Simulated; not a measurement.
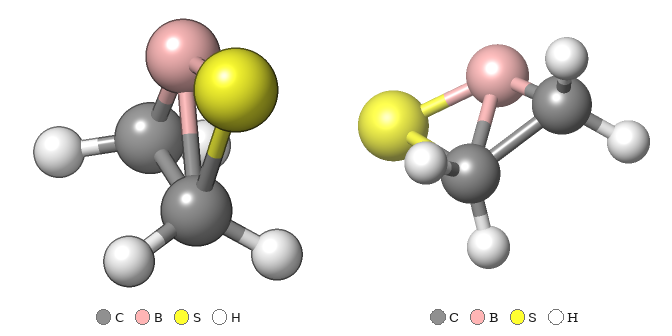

(Drawn from a calculation with the program.)

Two views of one molecule.

The species has charge +1 and is a spin singlet.

What does the picture show?

It has 8 atoms: 2 carbon, 4 hydrogen, 1 boron and 1 sulfur (C2H4BS(+)). The point group is Cs.

Cost: the PBE0-D4/def2-TZVP run behind this (8 atoms in its input) took 28 s of wall time on 2 threads of Arm Neoverse V2. The host was shared, so the time is rough. The program was a development build.
